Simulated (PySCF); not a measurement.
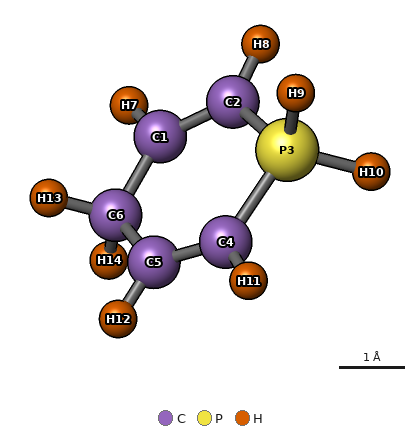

*The input geometry (ball-and-stick view, seen at a tilt; atoms are numbered from 1 in the order of the input).*

## Excited-state calculation of C$_{5}$H$_{8}$P (charge +1)

C$_{5}$H$_{8}$P, charge +1, SMILES C1=C[PH2+]C=CC1, computed with TDDFT BP86/def2-SVPD, vertical, gas phase, core orbitals frozen in the response (PySCF 2.14.0).

The geometry comes from this level: GFN2-xTB. It belongs to a series of runs on one base structure; here: BP86/def2-SVPD; 12 states.

### The input
```
{"job": {"kind": "uv", "xc": "BP86", "basis": "def2-SVPD", "nstates": 12, "ntriplets": 5, "tda": false}, "charge": 1, "multiplicity": 1}
C     -0.534471     1.291712    -0.453343
C      0.796715     1.271730    -0.342555
P      1.639369    -0.197058     0.188915
C      0.378943    -1.413004     0.475921
C     -0.909603    -1.118062     0.282754
C     -1.475605     0.177461    -0.172614
H     -1.011154     2.206984    -0.781916
H      1.398104     2.141503    -0.571296
H      2.397540     0.029735     1.321024
H      2.558096    -0.626136    -0.748899
H      0.693104    -2.392817     0.810222
H     -1.648464    -1.887435     0.469830
H     -2.205925     0.518967     0.572224
H     -2.077327    -0.004053    -1.072434
```

The first line tells a small driver script what to run in PySCF; the rest is the geometry in Å.

Run as:
```bash
OMP_NUM_THREADS=1 python <driver script> task.json out
```

### What the program printed
```
coarse grid: 12016 points
cycle   1  E = -536.0507891988  dE =  9.188e-01  |g| = 4.533e-01  |ddm| = 8.179e+00
cycle   2  E = -535.9500138851  dE =  1.008e-01  |g| = 7.208e-01  |ddm| = 2.664e+00
cycle   3  E = -536.1001232725  dE = -1.501e-01  |g| = 1.600e-01  |ddm| = 1.753e+00
cycle   4  E = -536.1066803683  dE = -6.557e-03  |g| = 6.690e-02  |ddm| = 3.931e-01
cycle   5  E = -536.1078506250  dE = -1.170e-03  |g| = 1.742e-02  |ddm| = 1.656e-01
cycle   6  E = -536.1079292298  dE = -7.860e-05  |g| = 3.762e-03  |ddm| = 5.951e-02
cycle   7  E = -536.1079334639  dE = -4.234e-06  |g| = 5.861e-04  |ddm| = 1.191e-02
final grid: 110944 points
cycle   8  E = -536.1982173889  dE = -3.522e-05  |g| = 4.432e-03  |ddm| = 1.899e-01
cycle   9  E = -536.1982084043  dE =  8.985e-06  |g| = 6.993e-03  |ddm| = 2.634e-02
cycle  10  E = -536.1982215224  dE = -1.312e-05  |g| = 1.632e-03  |ddm| = 1.954e-02
cycle  11  E = -536.1982223751  dE = -8.527e-07  |g| = 3.483e-04  |ddm| = 3.344e-03
cycle  12  E = -536.1982224167  dE = -4.154e-08  |g| = 7.275e-05  |ddm| = 1.047e-03
cycle  13  E = -536.1982224181  dE = -1.439e-09  |g| = 2.556e-05  |ddm| = 2.094e-04
cycle  14  E = -536.1982224183  dE = -1.615e-10  |g| = 4.305e-06  |ddm| = 6.285e-05
```

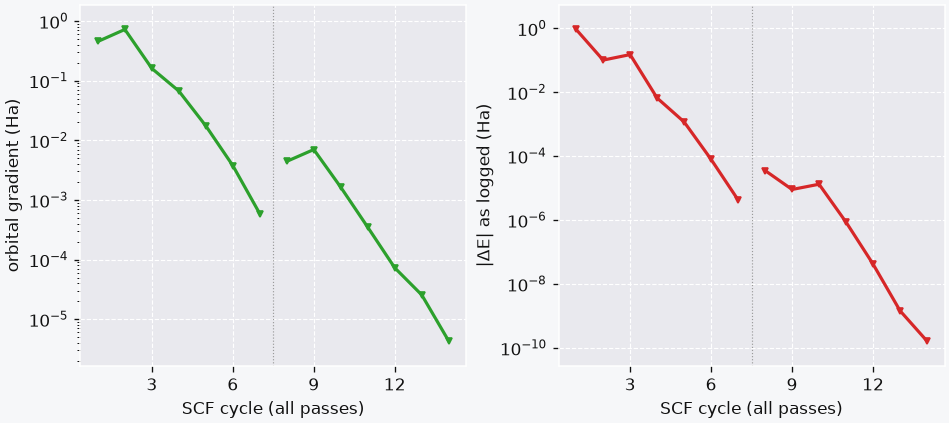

*Convergence of the self-consistent field: orbital gradient and size of the energy change against the SCF cycle. The dotted line marks the change from a coarse to the final integration grid.*

The first 7 cycles use a coarse grid, the final grid takes over at cycle 8, and the field converges after 14 cycles in all.

```
converged SCF energy = -536.1982224183

Static polarisability (au): isotropic 72.568, principal 49.901 72.469 95.334

Singlet excitations
state   eV       nm        f      main configurations
  1   5.2933    234.2   0.01256   H->L 0.81, H-1->L+1 0.18
  2   5.4318    228.3   0.02872   H->L+1 0.60, H-1->L 0.40
  3   6.4256    193.0   0.00048   H-2->L 0.99
  4   6.4532    192.1   0.00819   H-1->L+1 0.78, H->L 0.16
  5   6.4885    191.1   0.00000   H->L+2 0.70, H-2->L+1 0.30
  6   6.5687    188.7   0.00000   H-2->L+1 0.70, H->L+2 0.29
  7   6.8065    182.2   0.00064   H->L+3 0.97
  8   6.9577    178.2   0.00049   H-1->L+2 0.97
  9   7.1966    172.3   0.00019   H-1->L+3 1.00
 10   7.2366    171.3   0.44635   H-1->L 0.48, H->L+1 0.32, H-2->L+2 0.10
 11   7.4840    165.7   0.00000   H-3->L 1.00
 12   7.7003    161.0   0.01007   H->L+4 0.97

Triplet excitations (Tamm-Dancoff, eV): 4.3294 4.3706 5.2135 5.3637 6.1069
```

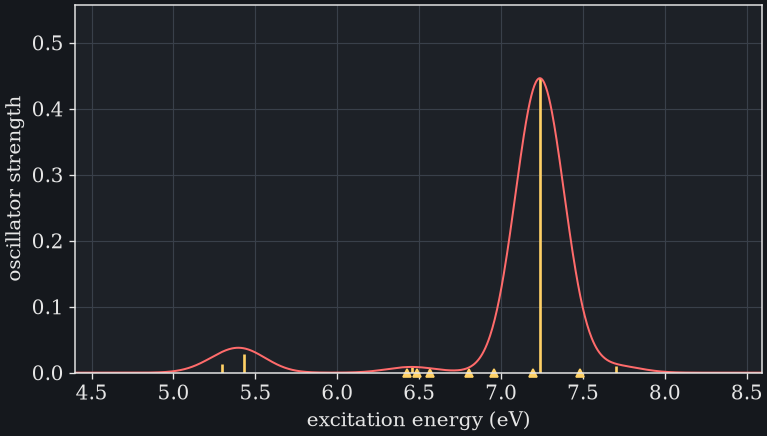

*Computed excitations as sticks (degenerate states added up, dark ones marked on the axis), with a Gaussian envelope of 0.35 eV full width at half maximum, scaled to the tallest.*

Of the 12 states the lowest lies at 5.29 eV (f = 0.013); the strongest line is at 7.24 eV, or 171 nm (f = 0.446).

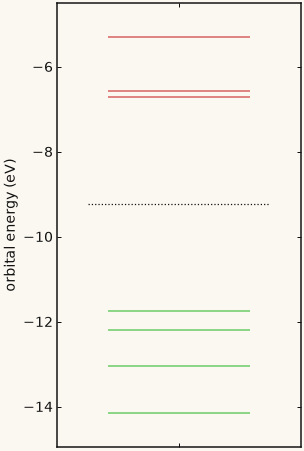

*Orbital energies near the frontier; the dotted line parts filled from empty levels, and levels within 0.02 eV of each other stand side by side.*

Highest filled −11.75 eV, lowest empty −6.73 eV, 5.02 eV apart.

### Summary

```csv
quantity,value
outcome,converged
total energy,−536.198222 hartree
HOMO,−11.75 eV
LUMO,−6.73 eV
mean polarisability,72.57 a.u.
lowest singlet excitation,5.29 eV
hardware,"1 CPU thread, shared host"
wall time,29 s
peak memory,0.63 GiB
```

### Remarks

Settings chosen away from the usual ones: BP86/def2-SVPD; 12 states.

Hardware: one thread of Arm Neoverse V1. The machine was shared with other jobs.
